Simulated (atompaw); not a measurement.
# Pseudopotential generation, with input and output: W

System: tungsten (W, Z = 74), core [Kr] 4d10 4f14, reference valence 5s2 5p6 5d4 6s1.5 6p0 (an ion of charge +0.5), valence charge 14.
Method: PAW (atompaw) potential, LDA (PW92), scalar-relativistic, made with atompaw 4.2.0.5.

**Key numbers**

- outcome: generated
- cutoffs needed: 18 Ry and 35 Ry (the cutoffs, on a coarse ladder, from which the occupation-weighted sum of valence levels, in a spherical-Bessel basis at the reference potential, stays within 10 and 1 mRy of its value at 400 Ry); ghost states and empty shells don't enter this sum
- ghost test: no ghost state below the valence levels in the s, p, d, f channels (spherical-Bessel basis up to 400 Ry, 20 bohr box)
- lowest eigenvalue of the overlap operator S in a Bessel basis (separate test): 0.37 (s channel)
- overlap eigenvalues printed by atompaw (projector basis): 0.0971, 0.202, 0.961, 7.08, 55.1, 2.24e+03
- share of each valence orbital outside the PAW sphere: 5s 0 %, 6s 48 %, 5p 0 %, 6p 79 %, 5d 14 %
- range over which the phases arctan(r u′/u) at the test radius agree within 0.05 rad (a looser test near the poles than one of phase shifts): s: up to about 1.9 Ry; p: up to about 3.9 Ry; d: between about -0.8 and 0.3 Ry
- valence energy, all-electron and PAW: −740.3005 and −740.3005 Ry
- hardware: 1 CPU thread, shared host
- wall time: 17 s

**The input**
```
W 74
LDA-PW scalarrelativistic loggrid 2001 logderivrange -8 5 326
6 6 5 4 0 0
6 0 1.5
6 1 0
5 2 4
0 0 0
c
c
c
c
v
v
c
c
c
v
v
c
c
v
c
2
2.95 2.80 2.80 2.45
n
n
y
5.1
n
custom rrkj vanderbiltortho besselshape
bessel
1.75
2.95
2.25
2.95
2.95
2.95
```

The lines that ask for output files, and the closing END, are left off the end of the input.

Run as:
```bash
atompaw < W.input > W.log
```

**Log**
```
 Completed calculations for W (AE)

 Exchange-correlation type: LDA, Perdew-Wang correlation

 Radial integration grid is logarithmic
 r0 =   9.2376146E-05 h =   6.8358348E-03   n =      2001 rmax =   8.0000000E+01

 Scalar relativistic calculation

 AEatom converged in  36 iterations
   nz     =  74.00
   delta  =       7.169220422532E-17

 All Electron Orbital energies:
  n  l      occupancy      energy
  1  0      2.0000000E+00 -5.1039935E+03
  2  0      2.0000000E+00 -8.8124528E+02
  3  0      2.0000000E+00 -2.0312488E+02
  4  0      2.0000000E+00 -4.2066174E+01
  5  0      2.0000000E+00 -6.0953647E+00
  6  0      1.5000000E+00 -6.6864375E-01
  2  1      6.0000000E+00 -7.7099022E+02
  3  1      6.0000000E+00 -1.7048091E+02
  4  1      6.0000000E+00 -3.1354091E+01
  5  1      6.0000000E+00 -3.4564914E+00
  6  1      0.0000000E+00 -3.0233060E-01
  3  2      1.0000000E+01 -1.3287672E+02
  4  2      1.0000000E+01 -1.7778258E+01
  5  2      4.0000000E+00 -6.0332799E-01
  4  3      1.4000000E+01 -2.7262678E+00

 Total energy
   Total                    :   -32265.91735440108096

 ---
 Completed calculations for W (SC)

 Exchange-correlation type: LDA, Perdew-Wang correlation

 Radial integration grid is logarithmic
 r0 =   9.2376146E-05 h =   6.8358348E-03   n =      2001 rmax =   8.0000000E+01

 Scalar relativistic calculation

 SCatom converged in   1 iterations
   nz     =  74.00
   delta  =       1.264153330612E-17

 Valence Electron Orbital energies:
  n  l      occupancy      energy
   5  0      2.0000000E+00 -6.0953647E+00
   6  0      1.5000000E+00 -6.6864375E-01
   5  1      6.0000000E+00 -3.4564914E+00
   6  1      0.0000000E+00 -3.0233060E-01
   5  2      4.0000000E+00 -6.0332799E-01

 Total energy
   Total                    :   -32265.91735439911645
   Valence                  :     -740.30047188187291

 PAW parameters:
       lmax =            2
         rc =    2.9657331701052003
        irc =         1519
   rc_shape =    2.8078971211369610
    rc_vloc =    2.8078971211369610
    rc_core =    2.4658841482871070
   Vloc: truncated form - Vps(r)=A.sin(qr)/r for r<rc
   Projector type: RRKJ pseudization + Vanderbilt ortho.
   Bessel compensation charge shape zeroed at   2.8079E+00

 Number of basis functions     6
 No.   n  nodes  l      Energy         Cp coeff         Occ
  1    5    4    0   -0.6095365E+01 -0.1745311E+00  0.2000000E+01
  2    6    5    0   -0.6686437E+00  0.3343414E+01  0.1500000E+01
  3    5    3    1   -0.3456491E+01 -0.5785845E+00  0.6000000E+01
  4    6    4    1   -0.3023306E+00  0.1358969E+02  0.0000000E+00
  5    5    2    2   -0.6033280E+00  0.2448096E+02  0.4000000E+01
  6  999    3    2    0.5100000E+01 -0.9739816E+00  0.0000000E+00

 Eigenvalues of overlap operator (in the basis of projectors):
    1        9.70766224E-02
    2        2.01655768E-01
    3        9.60936768E-01
    4        7.07500300E+00
    5        5.51371720E+01
    6        2.24000825E+03

 Orbital leakage outside PAW augmentation regions
   orb  is_core?  %out_of_sphere
   1 0    T           0.00
   2 0    T           0.00
   3 0    T           0.00
   4 0    T           0.00
   5 0    F           0.02
   6 0    F          47.86
   2 1    T           0.00
   3 1    T           0.00
   4 1    T           0.00
   5 1    F           0.26
   6 1    F          78.80
   3 2    T           0.00
   4 2    T           0.00
   5 2    F          13.71
   4 3    T           0.01

 Summary of PAW energies
   Total valence energy     :   -740.30047647272113
   Smooth energy            :     32.09154763576365
   One center               :   -772.39202410848475
   Smooth kinetic           :     25.12781323342069
   Vloc energy              :     15.47351878237390
   Smooth exch-corr         :    -11.37835865337671
   One-center xc            :   -614.99322235516252
```

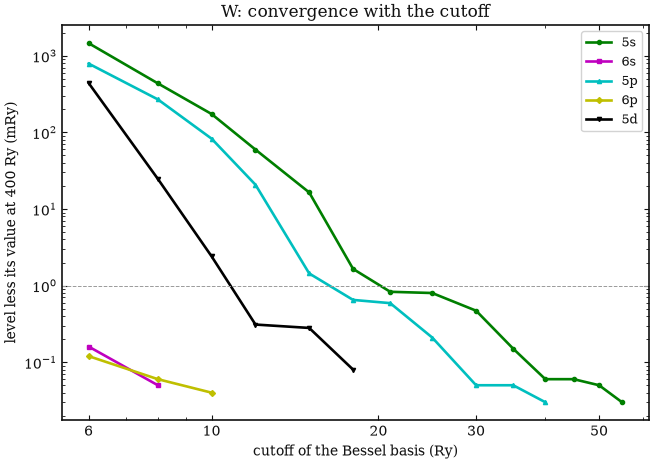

The pseudo-atom Hamiltonian at the reference potential is diagonalised in spherical Bessel functions (20 bohr box) up to the cutoff. Curves: distance of each valence level from its value at 400 Ry.

- Cutoffs for 10 and 1 mRy in the occupation-weighted sum of levels: 18 Ry and 35 Ry, on the ladder of cutoffs that was run.
- Cutoffs from which each level stays within 1 mRy: 5s: 21 Ry; 6s: 6 Ry or less; 5p: 18 Ry; 6p: 6 Ry or less; 5d: 12 Ry.

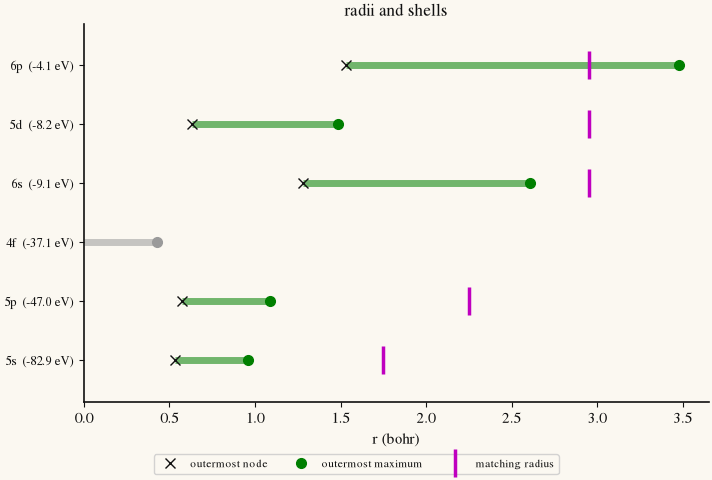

Outer shells of the all-electron reference atom: each bar runs from the outermost node (or the nucleus) to the outermost maximum of u(r); the tick is the radius chosen for the pseudo-wave. Shells without a tick have no pseudo-wave of their own. Levels, nodes and maxima are from ld1.x, scalar-relativistic.

- Radii against the shells: 5s: 1.75 bohr, outside the maximum; 5p: 2.25 bohr, outside the maximum; 6s: 2.95 bohr, outside the maximum; 5d: 2.95 bohr, outside the maximum; 6p: 2.95 bohr, between node and maximum.

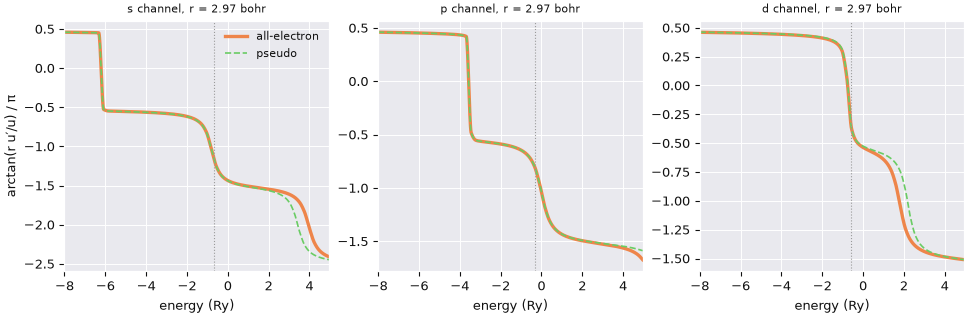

Unwrapped phase arctan(r u′/u) in units of π against energy, all-electron (solid) and pseudo (dashed); the pseudo phase is matched to the all-electron one at the reference energy. Here u = r R(r). A near-vertical step is a level narrower than the spacing of the points behind the curves. The dotted line marks the reference energy of the channel.

- First channel to depart above its reference energy: the d channel: its phase error passes 0.05 rad 0.9 Ry above its reference energy, against 2.6 Ry for s.
- Range over which the phases agree within 0.05 rad: s: up to about 1.9 Ry; p: up to about 3.9 Ry; d: between about -0.8 and 0.3 Ry.
